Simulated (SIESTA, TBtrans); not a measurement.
# Green-function transport: 9 atomic layers of AlAs(001), As-terminated, between Pd(100) leads (relaxed at zero bias, lead layers held), part 2 of 3

A study of how the conductance of 9 atomic layers of AlAs(001), As-terminated, between Pd(100) leads (relaxed at zero bias, lead layers held) changes with the level of theory. The current runs along the third cell vector; the first and last atoms are layers of the leads.

SIESTA 5.4.2 and TBtrans 5.4.2; PBE, numerical atomic orbitals (DZP), PseudoDojo norm-conserving files converted to PSML; other levels are named step by step (the session's first sound run).

So far. Step 2 (Relaxing the channel): The path lists 4 of the run's 5 geometries; the energy of the last one is missing from the table. From the first geometry to the last the energy changes by -0.300 eV. Step 3 (One principal layer of the lead): SIESTA lists orbital radii in bohr. The longest on the lead's atoms, 7.50 bohr, is 3.97 Å, so two such orbitals overlap up to 7.94 Å; the nearest atoms of layers two apart are 10.05 Å apart.

In doubt: a PseudoDojo file used here is known to give poor structures and forces, which bears on pressures, cells, forces and phonons.

**4. Self-consistent junction, 0 V, case PBE, DZP, periodic**

This step: PBE, numerical atomic orbitals (DZP), PseudoDojo norm-conserving files converted to PSML; periodic run of the junction (SIESTA 5.4.2).

System of this step: 9 atomic layers of AlAs(001), As-terminated, between Pd(100) leads as built, then relaxed. The cell holds 35 atoms: 26 Pd, 5 As and 4 Al. Its edges and angles: a = 3.940 Å, b = 3.940 Å, c = 38.959 Å, α = 90.0°, β = 90.0°, γ = 90.0°. Regions: left electrode layer, 8 atoms (8 Pd); scattering region, 19 atoms (10 Pd, 5 As and 4 Al); right electrode layer, 8 atoms (8 Pd). The structure's axis is c.

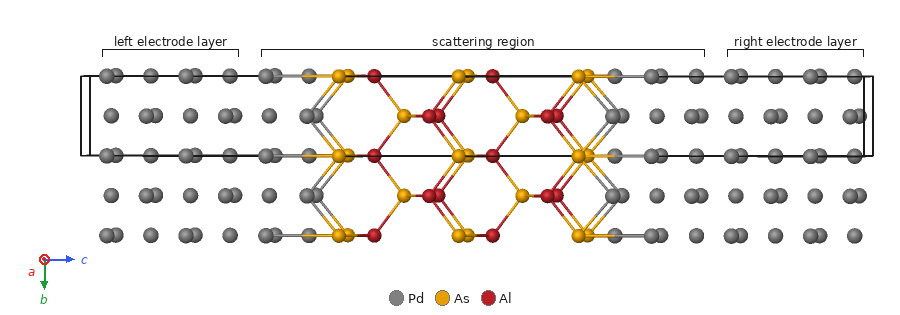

The cell of this step (palladium grey, arsenic orange, aluminium red). 1×2×1 cells are drawn. Some periodic images of atoms are drawn too.

The junction runs as a periodic cell, and its Hamiltonian is saved for the transmission.

Input file DEV.fdf:

```
SystemLabel DEV
NumberOfAtoms 35
NumberOfSpecies 3
%block ChemicalSpeciesLabel
  1 46 Pd
  2 33 As
  3 13 Al
%endblock ChemicalSpeciesLabel
LatticeConstant 1.0 Ang
%block LatticeVectors
  3.940000 0.000000 0.000000
  0.000000 3.940000 0.000000
  0.000000 0.000000 38.959142
%endblock LatticeVectors
AtomicCoordinatesFormat Ang
%block AtomicCoordinatesAndAtomicSpecies
  0.000000 0.000000 0.985000 1
  1.970000 1.970000 0.985000 1
  1.970000 0.000000 2.955000 1
  0.000000 1.970000 2.955000 1
  0.000000 0.000000 4.925000 1
  1.970000 1.970000 4.925000 1
  1.970000 0.000000 6.895000 1
  0.000000 1.970000 6.895000 1
  0.000000 0.000000 8.900813 1
  1.970000 1.970000 8.850504 1
  1.970000 -0.000000 10.827484 1
  -0.000000 1.970000 10.944437 1
  -0.000000 -0.000000 12.529691 2
  1.970000 0.000000 14.072816 3
  1.970000 1.970000 15.550416 2
  0.000000 1.970000 17.026942 3
  0.000000 0.000000 18.495104 2
  1.970000 0.000000 19.962872 3
  1.970000 1.970000 21.439522 2
  -0.000000 1.970000 22.916823 3
  0.000000 -0.000000 24.461379 2
  1.970000 0.000000 26.043958 1
  0.000000 1.970000 26.161604 1
  -0.000000 -0.000000 28.088585 1
  1.970000 1.970000 28.137989 1
  1.970000 0.000000 30.101113 1
  0.000000 1.970000 30.088648 1
  0.000000 0.000000 32.064142 1
  1.970000 1.970000 32.064142 1
  1.970000 0.000000 34.034142 1
  0.000000 1.970000 34.034142 1
  0.000000 0.000000 36.004142 1
  1.970000 1.970000 36.004142 1
  1.970000 0.000000 37.974142 1
  0.000000 1.970000 37.974142 1
%endblock AtomicCoordinatesAndAtomicSpecies
XC.Functional GGA
XC.Authors PBE
PAO.BasisSize DZP
PAO.EnergyShift 0.01 Ry
PAO.SplitNorm 0.15
Mesh.Cutoff 300 Ry
ElectronicTemperature 300 K
Spin non-polarized
MaxSCFIterations 200
SCF.MustConverge true
SCF.DM.Tolerance 0.0001
SCF.H.Tolerance 0.001 eV
SCF.Mixer.Method Pulay
SCF.Mixer.Weight 0.05
SCF.Mixer.History 10
WriteMullikenPop 1
%block kgrid.MonkhorstPack
  8 0 0 0.0
  0 8 0 0.0
  0 0 2 0.0
%endblock kgrid.MonkhorstPack
%block TS.Elecs
  Left
  Right
%endblock TS.Elecs
%block TS.Elec.Left
  HS ELEC.TSHS
  DM-init bulk
  chemical-potential Left
  semi-inf-direction -A3
  electrode-position 1
  bulk true
  Eta 0.0001 eV
  Out-of-core false
  tbt.Out-of-core false
%endblock TS.Elec.Left
%block TS.Elec.Right
  HS ELEC.TSHS
  DM-init bulk
  chemical-potential Right
  semi-inf-direction +A3
  electrode-position end -1
  bulk true
  Eta 0.0001 eV
  Out-of-core false
  tbt.Out-of-core false
%endblock TS.Elec.Right
%block TS.ChemPots
  Left
  Right
%endblock TS.ChemPots
%block TS.ChemPot.Left
  mu V/2
  contour.eq
    begin
      C-Left
      T-Left
    end
%endblock TS.ChemPot.Left
%block TS.Contour.C-Left
  part circle
  from -110.0 eV + V/2 to -10 kT + V/2
  points 40
  method g-legendre
%endblock TS.Contour.C-Left
%block TS.Contour.T-Left
  part tail
  from prev to inf
  points 10
  method g-fermi
%endblock TS.Contour.T-Left
%block TS.ChemPot.Right
  mu -V/2
  contour.eq
    begin
      C-Right
      T-Right
    end
%endblock TS.ChemPot.Right
%block TS.Contour.C-Right
  part circle
  from -110.0 eV - V/2 to -10 kT - V/2
  points 40
  method g-legendre
%endblock TS.Contour.C-Right
%block TS.Contour.T-Right
  part tail
  from prev to inf
  points 10
  method g-fermi
%endblock TS.Contour.T-Right
TS.Elecs.Neglect.Principal true
TS.Contours.Eq.Pole 2.5 eV
%block TS.Contours.nEq
  neq
%endblock TS.Contours.nEq
%block TS.Contour.nEq.neq
  part line
  from -|V|/2 - 5 kT to |V|/2 + 5 kT
  delta 0.02 eV
  method mid-rule
%endblock TS.Contour.nEq.neq
Diag.ParallelOverK true
SaveElectrostaticPotential true
DM.UseSaveDM true
SolutionMethod diagon
TS.HS.Save true
```

Launch:

```console
$ OMP_NUM_THREADS=1 mpirun -n 4 siesta DEV.fdf > periodic.scf0.out
```

Log:

```text
[set-up: chosen lines alone; mixer, timer, moment and ruler lines and repeats of a warning are left out throughout]
                           *  WELCOME TO SIESTA  *
reinit: Reading from file DEV.fdf
reinit: System Label: DEV
Semicore shell(s) with  8 electrons included in the valence for Pd
Semicore shell(s) with 10 electrons included in the valence for As
# WARNING: This information might be incomplete!
siesta: System type = bulk
initatomlists: Number of atoms, orbitals, and projectors:     35   636   630
redata: Spin configuration                          = none
redata: Mesh Cutoff                                 =   300.0000 Ry
redata: Max. number of SCF Iter                     =      200
Total number of electrons:   555.000000
siesta: k-grid: Number of k-points = 77
Attempting to read DM from file... Failed...
InitMesh: MESH = 48 x 48 x 432 = 995328
InitMesh: Mesh cutoff (required, used) =   300.000   339.821 Ry
[...]
iscf     Eharris(eV)        E_KS(eV)     FreeEng(eV)     dDmax    Ef(eV) dHmax(eV)
   scf:    1  -110147.968091  -110425.656975  -110425.778824  1.313128 -4.785887 56.143763
   scf:    2   -82252.423506  -101592.434783  -101592.507571  0.728844 -3.179682722.664365
   scf:    3  -108172.060557  -110317.512569  -110317.612598  0.719824 -4.540268 91.753357
   scf:    4  -110468.451065  -110504.491184  -110504.615351  0.169357 -4.696608 11.853137
   scf:    5  -110486.883203  -110501.049527  -110501.173632  0.023653 -4.700521 21.118904
   scf:    6  -110507.406758  -110507.832687  -110507.956787  0.021344 -4.704344  8.139032
   scf:    7  -110510.257080  -110509.318145  -110509.444618  0.020540 -4.713447  6.783261
   scf:    8  -110511.356774  -110510.884431  -110511.014439  0.035986 -4.740188  5.221707
   scf:    9  -110511.467371  -110511.536747  -110511.667985  0.017202 -4.754211  3.390658
   scf:   10  -110512.580598  -110512.401979  -110512.536667  0.044104 -4.828979  2.372638
   scf:   11  -110512.714847  -110512.660360  -110512.794935  0.023282 -4.919077  1.535134
   scf:   12  -110512.730538  -110512.729746  -110512.864204  0.003245 -4.932602  0.817457
   scf:   13  -110512.703421  -110512.733655  -110512.868120  0.003940 -4.952024  1.053843
   scf:   14  -110512.748156  -110512.752770  -110512.887399  0.002068 -4.951575  0.311788
   scf:   15  -110512.755339  -110512.754701  -110512.889631  0.001424 -4.952360  0.378837
   scf:   16  -110512.756818  -110512.756568  -110512.892393  0.003075 -4.954901  0.157102
   scf:   17  -110512.757549  -110512.757373  -110512.893499  0.000944 -4.954868  0.165924
   scf:   18  -110512.757666  -110512.757647  -110512.894049  0.000967 -4.954502  0.139867
   scf:   19  -110512.756808  -110512.757437  -110512.894158  0.000990 -4.953410  0.093831
   scf:   20  -110512.757353  -110512.757577  -110512.894330  0.000324 -4.953042  0.091853
   scf:   21  -110512.757334  -110512.757479  -110512.894375  0.000415 -4.952813  0.071403
   scf:   22  -110512.757394  -110512.757446  -110512.894414  0.000249 -4.953152  0.061326
   scf:   23  -110512.757385  -110512.757427  -110512.894424  0.000107 -4.953110  0.054960
   scf:   24  -110512.757415  -110512.757427  -110512.894441  0.000121 -4.953360  0.055704
   scf:   25  -110512.757426  -110512.757437  -110512.894473  0.000103 -4.953553  0.046569
   scf:   26  -110512.757472  -110512.757467  -110512.894554  0.000437 -4.953988  0.015943
   scf:   27  -110512.757493  -110512.757483  -110512.894568  0.000188 -4.954071  0.006445
   scf:   28  -110512.757483  -110512.757483  -110512.894569  0.000020 -4.954116  0.006897
   scf:   29  -110512.757479  -110512.757481  -110512.894569  0.000048 -4.954181  0.007405
   scf:   30  -110512.757481  -110512.757481  -110512.894570  0.000040 -4.954223  0.004899
   scf:   31  -110512.757478  -110512.757480  -110512.894570  0.000007 -4.954228  0.004295
   scf:   32  -110512.757471  -110512.757475  -110512.894571  0.000029 -4.954240  0.002544
   scf:   33  -110512.757463  -110512.757469  -110512.894571  0.000041 -4.954218  0.004186
   scf:   34  -110512.757460  -110512.757465  -110512.894571  0.000020 -4.954235  0.001818
   scf:   35  -110512.757452  -110512.757458  -110512.894571  0.000019 -4.954237  0.000645
SCF Convergence by DM+H criterion
max |DM_out - DM_in|         :     0.0000190232
max |H_out - H_in|      (eV) :     0.0006454087
SCF cycle converged after 35 iterations
[...]
siesta: E_KS(eV) =          -110512.7575
[...]
Max    0.156799    constrained
[...]
siesta: Final energy (eV):
siesta:  Band Struct. =  -17506.670371
siesta:       Kinetic =   42583.021754
siesta:       Hartree =  232892.215435
siesta:         Edftu =       0.000000
siesta:       Eso     =       0.000000
siesta:    Ext. field =       0.000000
siesta:         Exch. =  -17282.360431
siesta:         Corr. =   -1028.919748
siesta:     Bulk bias =       0.000000
siesta:   Exch.-corr. =  -18311.280180
siesta:  Ion-electron = -511201.870609
siesta:       Ion-ion =  143525.156142
siesta:       Ekinion =       0.000000
siesta: D3 dispersion =       0.000000
siesta:         Total = -110512.757458
siesta:         Fermi =      -4.954237
[...]
WARNING: BASIS_ENTHALPY and BASIS_HARRIS_ENTHALPY files are deprecated. They will be removed in future releases.
[...]
Job completed
Job completed
```

It took 24 min on 4 MPI ranks of Intel Xeon Platinum 8259CL at 2.50GHz (Skylake/Cascade Lake), shared host; peak memory 1.8 GiB.

This step gave:

```yaml
free_energy: -110512.8946 eV
fermi_energy: -4.954 eV
orbitals: 636
lead_step: 0.01211 eV
```

This run is periodic; the leads' self-energies come in only at the next step. Counted from each run's Fermi level, the end layer's on-site energies lie 0.012 eV from those of the bulk electrode, a small step on average.

**5. Transmission at zero bias, case PBE, DZP, periodic**

This step: PBE, numerical atomic orbitals (DZP), PseudoDojo norm-conserving files converted to PSML; Hamiltonian of the periodic cell between leads' self-energies (TBtrans 5.4.2).

With the Hamiltonian fixed, the transmission follows on an energy grid along the real axis; no further self-consistency is needed.

Input file TBT.fdf:

```
TS.Voltage 0 eV
TBT.HS DEV.TSHS
%block TBT.k
  14 0 0 0.0
  0 14 0 0.0
  0 0 1 0.0
%endblock TBT.k
%block TBT.Contour.line
  from -1.02 eV to 1.02 eV
  delta 0.04 eV
  method mid-rule
%endblock TBT.Contour.line
TBT.T.Bulk true
TBT.DOS.Gf true
TBT.T.Eig 0
TBT.Elecs.Eta 0.0001 eV
%include DEV.fdf
```

Launch:

```console
$ OMP_NUM_THREADS=1 mpirun -n 4 tbtrans TBT.fdf > periodic.tbt0.out
```

Log:

```text
[set-up: chosen lines alone; mixer, timer, moment and ruler lines and repeats of a warning are left out throughout]
                           *  WELCOME TO TBtrans  *
reinit: Reading from file TBT.fdf
reinit: System Label: DEV
tbt: Number of transport k-points = 100
tbt: Electronic temperature (reference)             =  300.0000 K
tbt: No applied bias
tbt:           >> Electrodes <<
tbt: >> Left
tbt:   Chemical shift                               =    0.000000 eV
tbt:   Electronic temperature                       =  300.000000 K
tbt:   Electrode self-energy imaginary Eta          =  0.1000E-03 eV
tbt: >> Right
tbt:   Chemical shift                               =    0.000000 eV
tbt:   Electronic temperature                       =  300.000000 K
tbt:   Electrode self-energy imaginary Eta          =  0.1000E-03 eV
ts:              >> TBtrans contour <<
 Left principal cell is perfect!
 Right principal cell is perfect!
Region (19): [A]-device
  [ 9 -- 27 ]
  [ 1 -- 8 ]
  [ 9 -- 14 ]
  [ 28 -- 35 ]
  [ 21 -- 27 ]
Region (3): [TRI] device region
tbt: [memory] sum of electrode and sparse: 15.388 MB
tbt: Estimated file size of DEV.TBT.nc: 12.442 MB
[...]
Currents (ensure entire Fermi function window):
Left -> Right, V [V] / I [A]:  0.00000     V /  0.00000     A
Left -> Right, V [V] / P [W]:  0.00000     V /  0.00000     W
```

The job ended after 13 min (4 MPI ranks; peak memory 0.27 GiB).

This step gave:

```
transmission at the Fermi level : 0.03559
open channels of the lead       : 3.163
conductance                     : 0.03538 G₀
conductance per area            : 1.77e13 S/m²
```

One spin. Transmission against energy, zero at the Fermi level:

| energy (eV) | transmission |
| --- | --- |
| -1.000 | 0.0302 |
| -0.920 | 0.0262 |
| -0.800 | 0.0210 |
| -0.720 | 0.0235 |
| -0.600 | 0.0239 |
| -0.520 | 0.0227 |
| -0.400 | 0.0222 |
| -0.320 | 0.0310 |
| -0.200 | 0.0338 |
| -0.120 | 0.0499 |
| 0.000 | 0.0356 |
| 0.080 | 0.0379 |
| 0.120 | 0.0348 |
| 0.200 | 0.0441 |
| 0.320 | 0.0201 |
| 0.400 | 0.0182 |
| 0.480 | 0.0210 |
| 0.600 | 0.0170 |
| 0.720 | 0.0361 |
| 0.800 | 0.0289 |
| 0.880 | 0.0347 |
| 1.000 | 0.0383 |

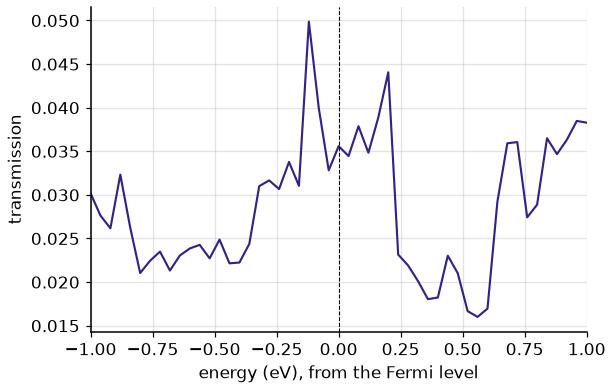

Transmission, plotted against energy.

At the mean Fermi level; k in fractions of b1, b2. Transmission by k, the first 40 of 100 rows:

| k1 | k2 | weight | t |
| --- | --- | --- | --- |
| -0.4286 | 0 | 0.0102 | 0.03943 |
| -0.3571 | 0 | 0.0102 | 0.03314 |
| -0.2857 | 0 | 0.0102 | 0.08644 |
| -0.2143 | 0 | 0.0102 | 0.03314 |
| -0.1429 | 0 | 0.0102 | 0.05233 |
| -0.07143 | 0 | 0.0102 | 0.1929 |
| 0 | 0 | 0.005102 | 0.1372 |
| 0.5 | 0 | 0.005102 | 0.03865 |
| -0.4286 | 0.07143 | 0.0102 | 0.04459 |
| -0.3571 | 0.07143 | 0.0102 | 0.002703 |
| -0.2857 | 0.07143 | 0.0102 | 0.08352 |
| -0.2143 | 0.07143 | 0.0102 | 0.0341 |
| -0.1429 | 0.07143 | 0.0102 | 0.2037 |
| -0.07143 | 0.07143 | 0.0102 | 0.2963 |
| 0 | 0.07143 | 0.0102 | 0.1707 |
| 0.07143 | 0.07143 | 0.0102 | 0.2963 |
| 0.1429 | 0.07143 | 0.0102 | 0.2037 |
| 0.2143 | 0.07143 | 0.0102 | 0.0341 |
| 0.2857 | 0.07143 | 0.0102 | 0.08352 |
| 0.3571 | 0.07143 | 0.0102 | 0.002703 |
| 0.4286 | 0.07143 | 0.0102 | 0.04459 |
| 0.5 | 0.07143 | 0.0102 | 0.04133 |
| -0.4286 | 0.1429 | 0.0102 | 0.00857 |
| -0.3571 | 0.1429 | 0.0102 | 0.01451 |
| -0.2857 | 0.1429 | 0.0102 | 0.01843 |
| -0.2143 | 0.1429 | 0.0102 | 0.0123 |
| -0.1429 | 0.1429 | 0.0102 | 0.02986 |
| -0.07143 | 0.1429 | 0.0102 | 0.1255 |
| 0 | 0.1429 | 0.0102 | 0.05104 |
| 0.07143 | 0.1429 | 0.0102 | 0.1255 |
| 0.1429 | 0.1429 | 0.0102 | 0.02986 |
| 0.2143 | 0.1429 | 0.0102 | 0.0123 |
| 0.2857 | 0.1429 | 0.0102 | 0.01843 |
| 0.3571 | 0.1429 | 0.0102 | 0.01451 |
| 0.4286 | 0.1429 | 0.0102 | 0.00857 |
| 0.5 | 0.1429 | 0.0102 | 0.005613 |
| -0.4286 | 0.2143 | 0.0102 | 3.66e-4 |
| -0.3571 | 0.2143 | 0.0102 | 4.85e-6 |
| -0.2857 | 0.2143 | 0.0102 | 0.005139 |
| -0.2143 | 0.2143 | 0.0102 | 0.008337 |

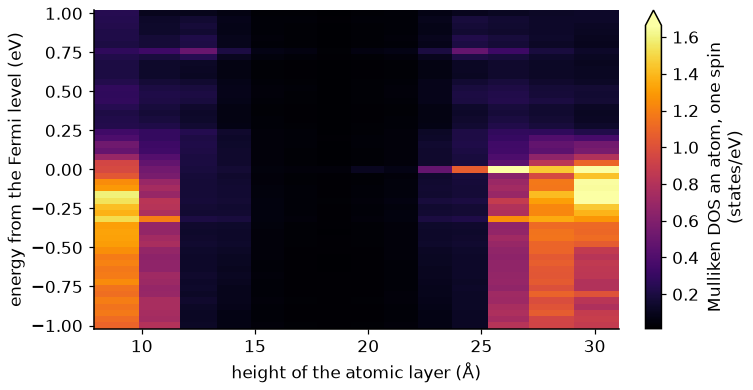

Mulliken DOS an atom, one spin over height of the atomic layer and energy from the Fermi level.

One spin. Open channels of the lead against energy, zero at the Fermi level:

| energy (eV) | open channels of the lead |
| --- | --- |
| -1.000 | 4.45 |
| -0.800 | 4.30 |
| -0.600 | 4.65 |
| -0.400 | 4.77 |
| -0.200 | 4.65 |
| 0.000 | 3.16 |
| 0.200 | 1.68 |
| 0.400 | 1.23 |
| 0.600 | 1.29 |
| 0.800 | 1.33 |
| 1.000 | 1.45 |

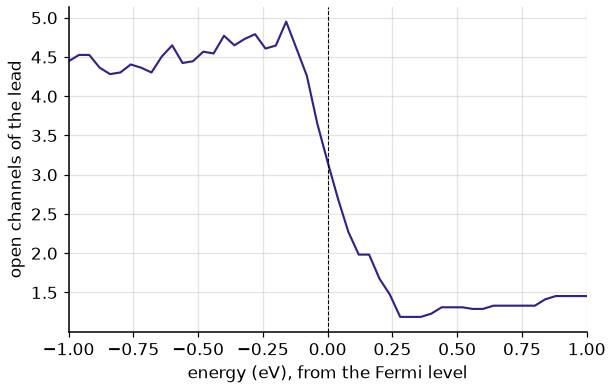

Open channels of the lead against energy.

One spin; device region. The density of states, device by energy, zero at the Fermi level; read off at these points:

| energy (eV) | density of states, device (states/eV) |
| --- | --- |
| -1.000 | 9.58 |
| -0.880 | 9.47 |
| -0.760 | 9.16 |
| -0.640 | 9.35 |
| -0.520 | 9.78 |
| -0.400 | 10.5 |
| -0.320 | 14.2 |
| -0.280 | 11.9 |
| -0.160 | 13.6 |
| -0.040 | 10.1 |
| 0.000 | 19.3 |
| 0.040 | 8.43 |
| 0.160 | 5.28 |
| 0.280 | 2.59 |
| 0.400 | 2.31 |
| 0.520 | 2.77 |
| 0.640 | 1.95 |
| 0.760 | 4.20 |
| 0.880 | 2.11 |
| 1.000 | 1.91 |

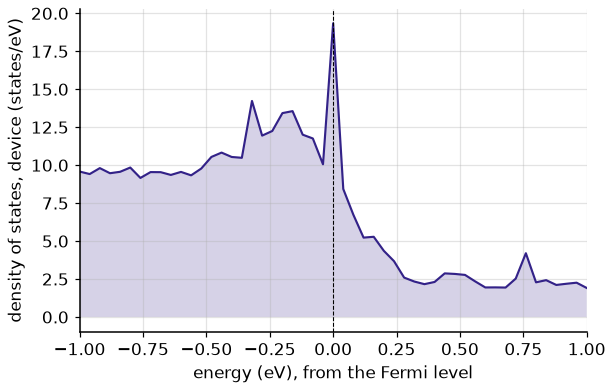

Density of states, device against energy.

The conductance is 0.0354 G0. By hand: With G0 = 2e²/h = 77.48 µS, G = 0.0354 × 77.48 µS = 2.74 µS, a resistance of 365 kΩ a cell. Per area that is a resistance of 0.0566 Ω µm². The largest transmission lies at k = (-0.07, 0.07), 0.30.

**6. Self-consistent junction, 0 V, case basis SZP**

This step: PBE, numerical atomic orbitals (SZP), PseudoDojo norm-conserving files converted to PSML; periodic run of the junction (SIESTA 5.4.2).

Changed here: basis SZP. A smaller basis is cheaper as a rule and a larger one more complete; the conductance shows what that is worth. The electrode was run again at this level first.

DEV.fdf, as its differences from that of step 4:

```diff
@@ -54,3 +54,3 @@
 XC.Authors PBE
-PAO.BasisSize DZP
+PAO.BasisSize SZP
 PAO.EnergyShift 0.01 Ry
@@ -85,3 +85,3 @@
   Eta 0.0001 eV
-  Out-of-core false
+  Out-of-core true
   tbt.Out-of-core false
@@ -96,3 +96,3 @@
   Eta 0.0001 eV
-  Out-of-core false
+  Out-of-core true
   tbt.Out-of-core false
```

Launch:

```console
$ OMP_NUM_THREADS=1 mpirun -n 4 siesta DEV.fdf > szp.scf0.out
```

Log:

```text
[...]
initatomlists: Number of atoms, orbitals, and projectors:     35   444   630
siesta: k-grid: Number of k-points = 77
Attempting to read DM from file... Failed...
InitMesh: MESH = 48 x 48 x 432 = 995328
[...]
iscf     Eharris(eV)        E_KS(eV)     FreeEng(eV)     dDmax    Ef(eV) dHmax(eV)
[...]
scf:   33  -110501.324442  -110501.324446  -110501.462702  0.000022 -5.259580  0.001748
   scf:   34  -110501.324444  -110501.324445  -110501.462702  0.000008 -5.259569  0.001586
   scf:   35  -110501.324442  -110501.324443  -110501.462702  0.000015 -5.259535  0.001529
   scf:   36  -110501.324441  -110501.324442  -110501.462702  0.000013 -5.259495  0.000988
[...]
SCF Convergence by DM+H criterion
max |DM_out - DM_in|         :     0.0000134583
max |H_out - H_in|      (eV) :     0.0009878676
SCF cycle converged after 36 iterations
siesta:         Total = -110501.324442
siesta:         Fermi =      -5.259495
Job completed
```

Elapsed: 9.9 min, on 4 MPI ranks; peak memory 1.5 GiB.

This step gave:

```
free energy  : -110501.4627 eV
Fermi energy : -5.259 eV
orbitals     : 444
lead step    : 0.01649 eV
```

Counted from each run's Fermi level, the end layer's on-site energies lie 0.016 eV from those of the bulk electrode, a small step on average. The largest force on an atom between the electrode layers is 0.53 eV/Å.

(Part 2 of 3 ends here.)

[Logs are printed without paths, hosts, clocks, repeated set-up lines and the standing remarks that a program may print on its own settings, such as how far it seeks lower states.]

[Hosts, paths, dates, database ids (printed as entryN), source tags and the programs' standing remarks are cut or masked in the printed files.]

[The hand estimate by Mott's formula is printed only where it lies within 25 % of the full integral.]
